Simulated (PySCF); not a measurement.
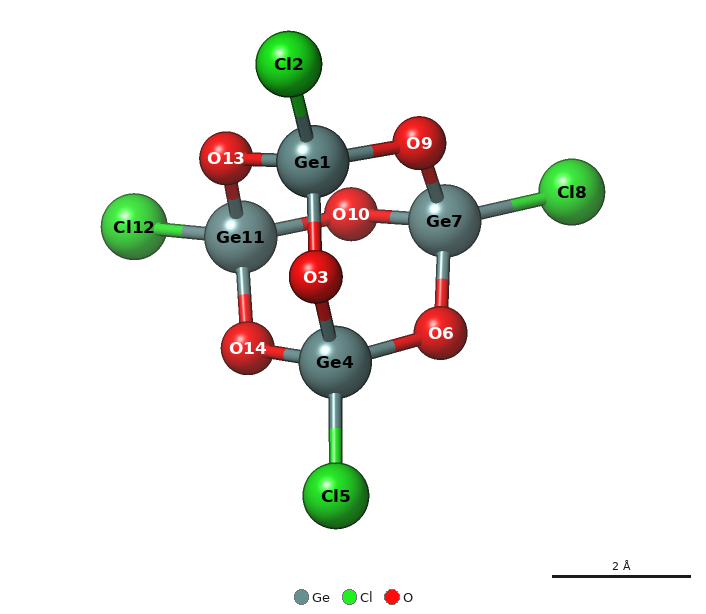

The view is orthographic, and the bar gives the scale. Computed geometry: PBE0-D3(BJ)/def2-SVP optimisation. No frequency run is at hand to confirm it as a minimum.

Reconstruct the coordinates (Å) as seen: x to the right, y up, z towards the viewer, origin at the mean of the atomic positions.

```xyz
14
Ge4Cl4O6
Ge  -0.30   1.21   1.34
Cl  -0.64   2.63   2.85
O   -0.25  -0.46   1.94
Ge   0.03  -1.70   0.70
Cl   0.04  -3.63   1.50
O    1.56  -1.27  -0.09
Ge   1.62   0.35  -0.80
Cl   3.46   0.77  -1.71
O    1.25   1.48   0.52
O    0.26   0.45  -1.94
Ge  -1.34   0.12  -1.25
Cl  -2.88   0.27  -2.65
O   -1.55   1.26   0.09
O   -1.24  -1.49  -0.52
```

Run time: the PBE0-D3(BJ)/def2-SVP geometry optimisation behind this (14 atoms in its input) took 9.1 min of wall time on 2 threads of Intel Xeon 6975P-C, with a peak memory of 3.9 GiB. The host was shared with other jobs.
